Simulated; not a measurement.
```xyz
7

Hf   -0.5193    0.1325    0.7135
O     0.7205   -0.3561   -1.0606
O    -1.8134    0.7824   -0.2817
H     0.3298   -0.0349   -1.8819
Cl    0.7330    1.8223    1.8421
Cl   -1.1205   -1.8827    1.8385
H     1.6700   -0.4635   -1.1699
```

The product side of a reaction path; geometry: PBE0-D4/def2-TZVP; core potentials replace the inner electrons of Hf.

Level of theory: RKS PBE0-D4/def2-TZVPP.

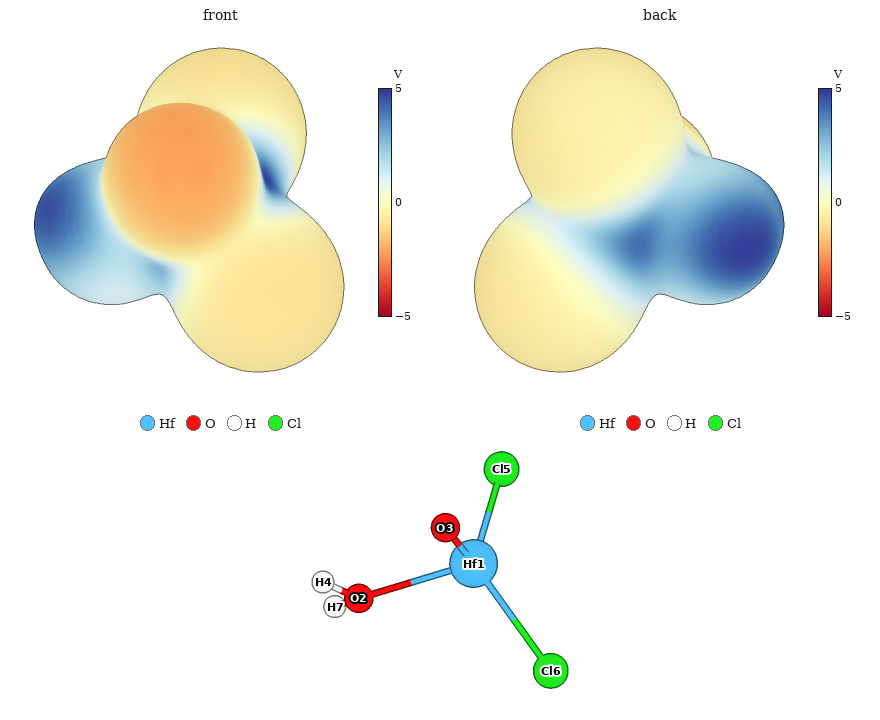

Cl2H2HfO2. The electrostatic potential painted on the density surface at 0.002 e/bohr³, seen from the front and from behind; the colour scale runs from red (negative) to blue (positive). The bare structure is drawn below in the same view.

Which sites attract a positive test charge, and which a negative one?

Answer. A positive charge is drawn to the negative regions and a negative charge to the positive ones. The most negative region (about −2.2 V, or −51 kcal/mol for a unit charge) lies over O3, the most positive (about +4.8 V, or +111 kcal/mol for a unit charge) over Hf1 and H7. O3 is a likely acceptor of a hydrogen bond.

Timing: the PBE0-D4/def2-TZVPP run behind this (7 atoms in its input) took 0.7 s on 8 threads of AMD EPYC 9R45. Launch command: `dft run in.yaml --threads 8 --pin off --events-out ev --progress --plain --max-ram 19148MiB`. The host was shared, and the program was a development build.
